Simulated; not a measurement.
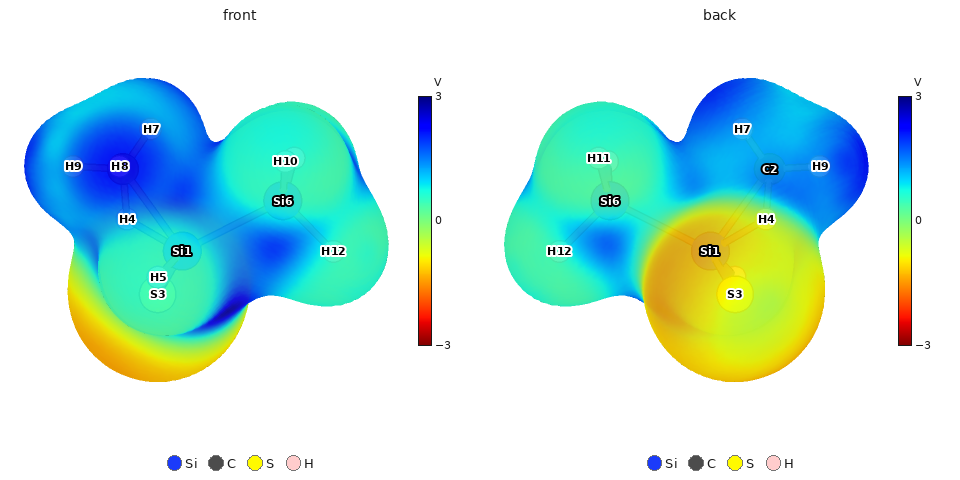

CH8SSi2. The molecular electrostatic potential painted on the density surface at 0.004 e/bohr³, seen from the front and from behind; the colour scale runs from red (negative) to blue (positive).

A transition-state structure; geometry: PBE0-D4/def2-TZVP.

Level of theory: RKS PBE0-D4/def2-TZVPP.

```yaml
atoms:
  - { symbol: Si, position_ang: [-0.0184, -0.1744, -0.9833] }
  - { symbol: C, position_ang: [0.8448, 1.3107, 0.2318] }
  - { symbol: S, position_ang: [1.6930, -0.9391, -1.7683] }
  - { symbol: H, position_ang: [1.4845, 0.4647, -0.6046] }
  - { symbol: H, position_ang: [-0.9064, 0.6846, -1.8192] }
  - { symbol: Si, position_ang: [-1.2308, -1.3538, 0.6392] }
  - { symbol: H, position_ang: [0.9522, 0.9408, 1.2489] }
  - { symbol: H, position_ang: [-0.0524, 1.9283, 0.1232] }
  - { symbol: H, position_ang: [1.6796, 1.9808, -0.0078] }
  - { symbol: H, position_ang: [-2.2812, -0.4999, 1.2611] }
  - { symbol: H, position_ang: [-0.2899, -1.8182, 1.6915] }
  - { symbol: H, position_ang: [-1.8751, -2.5242, -0.0126] }
```

**Describe the electrostatic potential map.**

The most negative region (about −1.4 V) lies over S3, the most positive (about +2.6 V) over Si1.

The PBE0-D4/def2-TZVPP run behind this (12 atoms in its input) took 3.2 s on 4 threads of Arm Neoverse V2. Launch command: `dft run in.yaml --threads 4 --pin off --events-out ev --progress --plain --max-ram 9574MiB`. The host was shared with other jobs. The program was a development build.
